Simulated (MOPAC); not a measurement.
**CH3F2GaO (SMILES FC(F)[O][GaH2]), step by step**

Wanted: a geometry optimisation (singlet CH3F2GaO, PM7), then the harmonic vibrations (singlet CH3F2GaO, PM7), then energy and one-electron properties (singlet CH3F2GaO, PM7), then a single-point energy (doublet CH3F2GaO+, PM7), then a structure relaxation (doublet CH3F2GaO+, PM7) of CH3F2GaO. 

The results are computed with MOPAC 23.2.5.

5 further runs of the same task are left out: 2 that didn't finish, 3 set aside as unsound or not needed.

### 1 The molecule

CH3F2GaO has 8 atoms, charge 0, and is taken as a singlet. As SMILES, `FC(F)[O][GaH2]`. All atoms were displaced at random from a relaxed shape. The run starts from this shape.

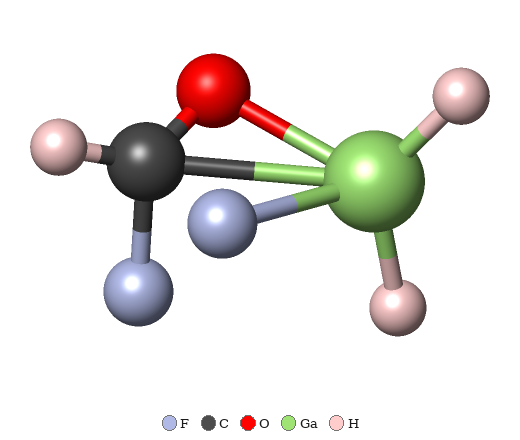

The structure, seen from a chosen angle (fluorine light blue, carbon dark grey, oxygen red, gallium green, hydrogen pink).

### 2 A geometry optimisation at PM7 (run 1)

Contents of run.mop:

```
EF GNORM=0.5 CYCLES=300 PM7 AUX(PRECISION=6) THREADS=1
optimise of CH3F2GaO

F     0.000000  0    0.000000  0    0.000000  0   0   0   0
C     1.484032  1    0.000000  0    0.000000  0   1   0   0
F     1.553251  1   86.137580  1    0.000000  0   2   1   0
O     1.150550  1  117.271640  1  106.838840  1   2   1   3
Ga    2.006638  1   95.431290  1  -67.740200  1   4   2   1
H     1.030852  1  129.969460  1  148.731090  1   2   4   5
H     1.437616  1  110.874320  1 -127.436280  1   5   4   2
H     1.582533  1  130.891960  1  153.973360  1   5   7   4
```

Launch:

```console
mopac run.mop
```

run.out:

```text
MOPAC v23.2.5
PM7 CALCULATION RESULTS

 *  PM7        - The PM7 Hamiltonian to be used
 *  EF         - USE EF ROUTINE FOR MINIMUM SEARCH
 *  THREADS=1  - MULTI-THREADING NOT USED
 *  CYCLES=    - DO A MAXIMUM OF 300 STEPS
 *  GNORM      - EXIT WHEN GRADIENT NORM DROPS BELOW 0.500
 *  AUX        - OUTPUT AUXILIARY INFORMATION
EF GNORM=0.5 CYCLES=300 PM7 AUX(PRECISION=6) THREADS=1
 optimise of CH3F2GaO

  ATOM    CHEMICAL      BOND LENGTH      BOND ANGLE     TWIST ANGLE
 NUMBER    SYMBOL       (ANGSTROMS)      (DEGREES)       (DEGREES)
   (I)                     NA:I           NB:NA:I       NC:NB:NA:I       NA    NB    NC
     1       F          0.00000000       0.0000000       0.0000000        0     0     0
     2       C          1.48403200  *    0.0000000       0.0000000        1     0     0
     3       F          1.55325100  *   86.1375800  *    0.0000000        2     1     0
     4       O          1.15055000  *  117.2716400  *  106.8388400  *     2     1     3
     5      Ga          2.00663800  *   95.4312900  *  -67.7402000  *     4     2     1
     6       H          1.03085200  *  129.9694600  *  148.7310900  *     2     4     5
     7       H          1.43761600  *  110.8743200  * -127.4362800  *     5     4     2
     8       H          1.58253300  *  130.8919600  *  153.9733600  *     5     7     4

          CARTESIAN COORDINATES

    NO.       ATOM           X           Y           Z

     1         F          0.0000      0.0000      0.0000
     2         C          1.4840      0.0000      0.0000
     3         F          1.3794      1.5497      0.0000
     4         O          2.0112     -0.2962      0.9788
     5        Ga          1.4257      1.3239      2.0078
     6         H          1.7453     -0.1946     -0.9780
     7         H          2.5520      1.9813      2.6126
     8         H         -0.1021      1.2969      2.4199

           Empirical Formula: C H3 O F2 Ga  =     8 atoms

      MOLECULAR POINT GROUP   :   C1

      RHF CALCULATION, NO. OF DOUBLY OCCUPIED LEVELS = 15

          Geometry optimization using EF

          DIAGONAL MATRIX USED AS START HESSIAN

 CYCLE:     1 TIME:   0.004 TIME LEFT:  2.00D  GRAD.:   246.166 HEAT: -136.6270
 CYCLE:     2 TIME:   0.000 TIME LEFT:  2.00D  GRAD.:   114.299 HEAT: -158.3794
 CYCLE:     3 TIME:   0.004 TIME LEFT:  2.00D  GRAD.:   238.208 HEAT: -158.7169
 CYCLE:     4 TIME:   0.004 TIME LEFT:  2.00D  GRAD.:    72.617 HEAT: -167.0630
 CYCLE:     5 TIME:   0.000 TIME LEFT:  2.00D  GRAD.:    64.332 HEAT: -167.9111
 CYCLE:     6 TIME:   0.004 TIME LEFT:  2.00D  GRAD.:    25.610 HEAT: -170.6430
 CYCLE:     7 TIME:   0.000 TIME LEFT:  2.00D  GRAD.:    24.645 HEAT: -172.1879
 CYCLE:     8 TIME:   0.004 TIME LEFT:  2.00D  GRAD.:    24.488 HEAT: -172.9928
 CYCLE:     9 TIME:   0.000 TIME LEFT:  2.00D  GRAD.:    13.781 HEAT: -173.4870
 CYCLE:    10 TIME:   0.004 TIME LEFT:  2.00D  GRAD.:     9.067 HEAT: -173.7288
 CYCLE:    11 TIME:   0.000 TIME LEFT:  2.00D  GRAD.:     7.888 HEAT: -173.9130
 CYCLE:    12 TIME:   0.004 TIME LEFT:  2.00D  GRAD.:     6.282 HEAT: -174.0134
 CYCLE:    13 TIME:   0.000 TIME LEFT:  2.00D  GRAD.:     5.185 HEAT: -174.0547
 CYCLE:    14 TIME:   0.004 TIME LEFT:  2.00D  GRAD.:     4.560 HEAT: -174.0872
 CYCLE:    15 TIME:   0.000 TIME LEFT:  2.00D  GRAD.:     3.786 HEAT: -174.1167
 CYCLE:    16 TIME:   0.004 TIME LEFT:  2.00D  GRAD.:     2.715 HEAT: -174.1381
 CYCLE:    17 TIME:   0.000 TIME LEFT:  2.00D  GRAD.:     1.910 HEAT: -174.1502
 CYCLE:    18 TIME:   0.004 TIME LEFT:  2.00D  GRAD.:     1.589 HEAT: -174.1584
 CYCLE:    19 TIME:   0.000 TIME LEFT:  2.00D  GRAD.:     1.447 HEAT: -174.1636
 CYCLE:    20 TIME:   0.004 TIME LEFT:  2.00D  GRAD.:     1.150 HEAT: -174.1670
 CYCLE:    21 TIME:   0.000 TIME LEFT:  2.00D  GRAD.:     1.009 HEAT: -174.1701
 CYCLE:    22 TIME:   0.004 TIME LEFT:  2.00D  GRAD.:     1.022 HEAT: -174.1724
 CYCLE:    23 TIME:   0.000 TIME LEFT:  2.00D  GRAD.:     0.847 HEAT: -174.1744
 CYCLE:    24 TIME:   0.004 TIME LEFT:  2.00D  GRAD.:     0.502 HEAT: -174.1756
 CYCLE:    25 TIME:   0.000 TIME LEFT:  2.00D  GRAD.:     0.317 HEAT: -174.1762

     GRADIENT =  0.31682 IS LESS THAN CUTOFF =  0.50000

 -------------------------------------------------------------------------------
 EF GNORM=0.5 CYCLES=300 PM7 AUX(PRECISION=6) THREADS=1
 optimise of CH3F2GaO

     GEOMETRY OPTIMISED USING EIGENVECTOR FOLLOWING (EF).
     SCF FIELD WAS ACHIEVED

                              PM7 CALCULATION

          FINAL HEAT OF FORMATION =       -174.17621 KCAL/MOL =    -728.75327 KJ/MOL

          COSMO AREA              =        108.66 SQUARE ANGSTROMS
          COSMO VOLUME            =         94.67 CUBIC ANGSTROMS

          GRADIENT NORM           =          0.31682          =       0.11201 PER ATOM
          IONIZATION POTENTIAL    =         11.095490 EV
          HOMO LUMO ENERGIES (EV) =        -11.095  0.705
          NO. OF FILLED LEVELS    =         15
          MOLECULAR WEIGHT        =        138.7659         POINT GROUP:  C1

          MOLECULAR DIMENSIONS (Angstroms)

            Atom       Atom       Distance
            H     7    F     1     4.43732
            H     8    H     6     4.03151
            F     3    O     4     2.09557

          SCF CALCULATIONS        =         27

          WALL-CLOCK TIME         =      0.062 SECONDS
          COMPUTATION TIME        =      0.063 SECONDS

  ATOM    CHEMICAL      BOND LENGTH      BOND ANGLE     TWIST ANGLE
 NUMBER    SYMBOL       (ANGSTROMS)      (DEGREES)       (DEGREES)
   (I)                     NA:I           NB:NA:I       NC:NB:NA:I       NA    NB    NC
     1       F          0.00000000       0.0000000       0.0000000        0     0     0
     2       C          1.34583440  *    0.0000000       0.0000000        1     0     0
     3       F          1.39782783  *   99.8338337  *    0.0000000        2     1     0
     4       O          1.31633737  *  111.1039400  *  106.3921807  *     2     1     3
     5      Ga          1.93539728  *  103.8138423  *  -90.7058468  *     4     2     1
     6       H          1.11917039  *  116.3045681  *  137.8249561  *     2     4     5
     7       H          1.52031982  *  106.2046679  * -108.1462716  *     5     4     2
     8       H          1.52071085  *  143.4456942  *  164.3675045  *     5     7     4

                             CARTESIAN COORDINATES

   1    F        0.000000000     0.000000000     0.000000000
   2    C        1.345834398     0.000000000     0.000000000
   3    F        1.584571317     1.377289849     0.000000000
   4    O        1.819796098    -0.346568368     1.178131886
   5   Ga        2.007784019     1.337007112     2.114078887
   6    H        1.787090303    -0.523126997    -0.885535844
   7    H        3.500887608     1.610113623     2.200258061
   8    H        0.656907330     1.742836800     2.682406188

           Empirical Formula: C H3 O F2 Ga  =     8 atoms

      MOLECULAR POINT GROUP   :   C1

                  EIGENVALUES
 -40.82554 -40.34638 -29.50604 -23.33208 -20.40928 -18.07377 -17.75302 -17.29357
 -15.80499 -15.35511 -15.08658 -13.92229 -12.48778 -12.07419 -11.09549   0.70546
   1.67894   2.28986   3.00187   3.40366   3.67021   4.47671   4.81280

              NET ATOMIC CHARGES AND DIPOLE CONTRIBUTIONS

  ATOM NO.   TYPE          CHARGE      No. of ELECS.   s-Pop       p-Pop
    1          F          -0.263987        7.2640     1.96904     5.29495
    2          C           0.585040        3.4150     1.15208     2.26288
    3          F          -0.343435        7.3434     1.96712     5.37631
    4          O          -0.695298        6.6953     1.84797     4.84733
    5         Ga           0.443568        2.5564     1.20523     1.35121
    6          H           0.162512        0.8375     0.83749
    7          H           0.053135        0.9469     0.94687
    8          H           0.058465        0.9415     0.94154
 DIPOLE           X         Y         Z       TOTAL
 POINT-CHG.     1.841     2.226     1.193     3.125
 HYBRID        -0.283    -0.442    -0.403     0.662
 SUM            1.558     1.784     0.790     2.497

          ATOMIC ORBITAL ELECTRON POPULATIONS

     Atom    s        px        py        pz
    1  F   1.96904   1.34692   1.96683   1.98120
    2  C   1.15208   0.73166   0.66561   0.86561
    3  F   1.96712   1.96139   1.49179   1.92312
    4  O   1.84797   1.81483   1.63996   1.39255
    5 Ga   1.20523   0.89160   0.24991   0.20970
    6  H   0.83749
    7  H   0.94687
    8  H   0.94154

 *                    *
 * JOB ENDED NORMALLY *
 *                    *

 TOTAL JOB TIME:             0.07 SECONDS

 == MOPAC DONE ==
```

Run time: 0.08 s. Hardware: 1 thread of Arm Neoverse N1, shared host.

Step by step:

| step | energy from the first frame kept (eV) |
| --- | --- |
| 0 | 0.0000 |
| 1 | -0.9433 |
| 2 | -0.9579 |
| 3 | -1.3198 |
| 4 | -1.3566 |
| 5 | -1.4751 |
| 6 | -1.5421 |
| 7 | -1.5770 |
| 8 | -1.5984 |
| 9 | -1.6089 |
| 10 | -1.6169 |
| 11 | -1.6212 |
| 12 | -1.6230 |
| 13 | -1.6244 |
| 14 | -1.6257 |
| 15 | -1.6266 |
| 16 | -1.6272 |
| 17 | -1.6275 |
| 18 | -1.6277 |
| 19 | -1.6279 |
| 20 | -1.6280 |
| 21 | -1.6281 |
| 22 | -1.6282 |
| 23 | -1.6283 |
| 24 | -1.6283 |

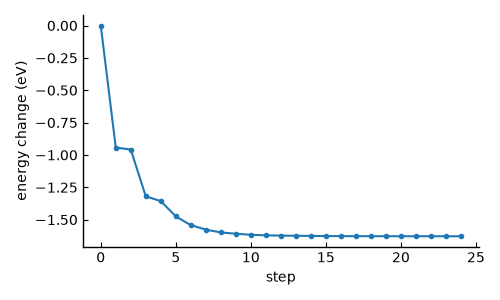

Energy along the run.

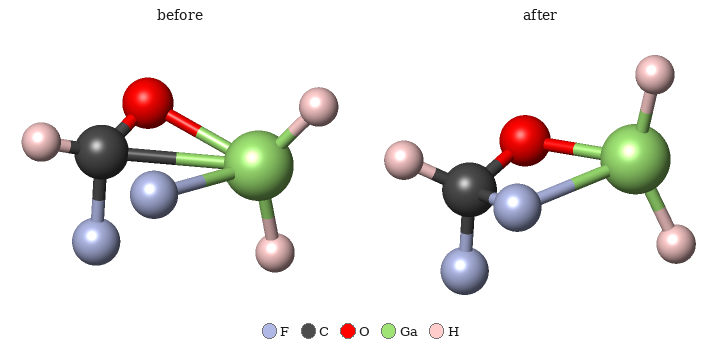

Before and after, at one scale.

After the run. Bond lengths: F1–C2 1.346 Å, C2–F3 1.398 Å, C2–O4 1.316 Å, O4–Ga5 1.935 Å, C2–H6 1.119 Å, Ga5–H7 1.520 Å, Ga5–H8 1.521 Å. Angles: F1–C2–F3 99.8°, F1–C2–O4 111.1°, F3–C2–O4 101.4°, C2–O4–Ga5 103.8°, F1–C2–H6 113.2°, F3–C2–H6 113.2°, O4–C2–H6 116.3°, O4–Ga5–H7 106.2°, O4–Ga5–H8 109.1°, H7–Ga5–H8 143.4°.

### 3 Vibrational wavenumbers at PM7 (run 2)

Contents of job.mop:

```
THERMO(250,350,50) FORCE PRECISE PM7 THREADS=1 AUX(PRECISION=6)
frequencies of CH3F2GaO

F 0.000000 1 0.000000 1 0.000000 1
C 1.345834 1 0.000000 1 0.000000 1
F 1.584571 1 1.377290 1 0.000000 1
O 1.819796 1 -0.346568 1 1.178132 1
Ga 2.007784 1 1.337007 1 2.114079 1
H 1.787090 1 -0.523127 1 -0.885536 1
H 3.500888 1 1.610114 1 2.200258 1
H 0.656907 1 1.742837 1 2.682406 1
```

Launch:

```console
mopac job.mop
```

job.out, shortened:

```text
MOPAC v23.2.5
PM7 CALCULATION RESULTS
[...]
           Empirical Formula: C H3 O F2 Ga  =     8 atoms
      MOLECULAR POINT GROUP   :   C1
[...]
 DIPOLE           X         Y         Z       TOTAL
 POINT-CHG.     1.841     2.226     1.193     3.125
 HYBRID        -0.283    -0.442    -0.403     0.662
 SUM            1.558     1.784     0.790     2.497
          GRADIENT NORM =   0.36192
[...]
          ZERO POINT ENERGY      26.207 KCAL/MOL
[...]
 FREQUENCY            92.43         O 4 -- Ga5         +14.1% (217.7%)      1.8%
[...]
 FREQUENCY           176.78         F 3 -- Ga5         +14.9% (151.9%)     99.7%
[...]
 FREQUENCY          1430.86         C 2 -- O 4         +26.4% ( 92.0%)     89.6%
[...]
 FREQUENCY          2535.70         Ga5 -- H 8         +53.1% ( 73.7%)     99.8%
[...]
 FREQUENCY          2559.73         Ga5 -- H 7         +53.3% ( 72.3%)     99.7%
[...]
 FREQUENCY          2626.70         C 2 -- H 6         +95.6% (100.0%)    100.0%
[...]
   TEMP. (K)   PARTITION FUNCTION   H.O.F.    ENTHALPY  HEAT CAPACITY ENTROPY
                                   KCAL/MOL   CAL/MOLE    CAL/K/MOL  CAL/K/MOL
 298.00  VIB.     0.1276D+02                  2062.9390    14.4037    11.9831
         ROT.     0.1482D+06                   888.2803     2.9808    26.6408
         INT.     0.1891D+07                  2951.2193    17.3845    38.6239
         TRA.     0.1580D+28                  1480.4672     4.9680    40.6923
         TOT.                     -174.176    4431.6865    22.3525    79.3162
 250.00  VIB.     0.7319D+01                  1422.1353    12.2547     9.6439
         ROT.     0.1139D+06                   745.2016     2.9808    26.1172
[...]
           FORCE CONSTANT IN CARTESIAN COORDINATES (Millidynes/A)
    ATOM   CHEMICAL       X               Y               Z
   NUMBER   SYMBOL  FORCE CONSTANT  FORCE CONSTANT  FORCE CONSTANT
      1       F        8.500450        0.758867        0.820127
      2       C        9.496593        6.729364        9.791951
      3       F        1.042136        6.081427        1.189037
      4       O        2.122125        3.729954        7.213678
      5      Ga        6.778544        2.616225        2.292508
      6       H        1.258822        1.397505        2.686534
      7       H        3.672094        0.289259        0.184002
      8       H        3.027104        0.430195        0.690177
[...]
 * JOB ENDED NORMALLY *
[...]
```

Run time: 0.34 s. Hardware: 1 thread of Arm Neoverse N1, shared host.

(Part 1 of 2 ends here.)
